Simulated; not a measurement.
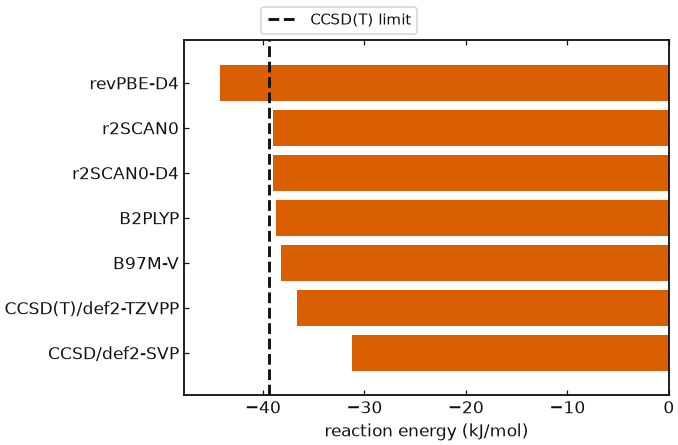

Electronic reaction energy of InF₃ ([F][In]([F])[F]) + YNH₃OF ([NH2][Y]([OH])[F]) → InHOF₂ ([OH][In]([F])[F]) + YNH₂F₂ ([NH2][Y]([F])[F]) (SMILES in brackets) at several levels (functionals in def2-TZVPP unless a basis is named), isolated molecules at PBE0-D4 triple-zeta geometries, minima by their frequencies, no zero-point or thermal terms. The line is frozen-core CCSD(T) at the basis limit (MP2 extrapolated from triple and quadruple zeta, plus CCSD(T) less MP2 in a smaller set). B2PLYP holds a correlation term that converges slowly with the basis, so part of the distance to the limit is basis error. No dispersion term is added to r2SCAN0 and B2PLYP. The distance of CCSD(T)/def2-TZVPP and CCSD/def2-SVP to the limit includes basis error. Core potentials past Kr.

> Which level comes closest to the line (CCSD(T) limit), and which misses most?

Closest r2SCAN0 (−39.0 kJ/mol) and r2SCAN0-D4 (−39.0 kJ/mol), against −39.5 kJ/mol; farthest CCSD/def2-SVP (−31.2 kJ/mol).

> Give the values.

| level | kJ/mol | less CCSD(T) limit |
| --- | --- | --- |
| revPBE-D4 | −44.2 | −4.8 |
| r2SCAN0 | −39.0 | 0.4 |
| r2SCAN0-D4 | −39.0 | 0.4 |
| B2PLYP | −38.8 | 0.7 |
| B97M-V | −38.2 | 1.2 |
| CCSD(T)/def2-TZVPP | −36.6 | 2.8 |
| CCSD/def2-SVP | −31.2 | 8.2 |
| CCSD(T) limit | −39.5 | 0.0 |

Caveats: outer-core shells are correlated without core-valence functions, which makes the correlated values less sure; spin-orbit coupling is left out, and with In it can shift these values.
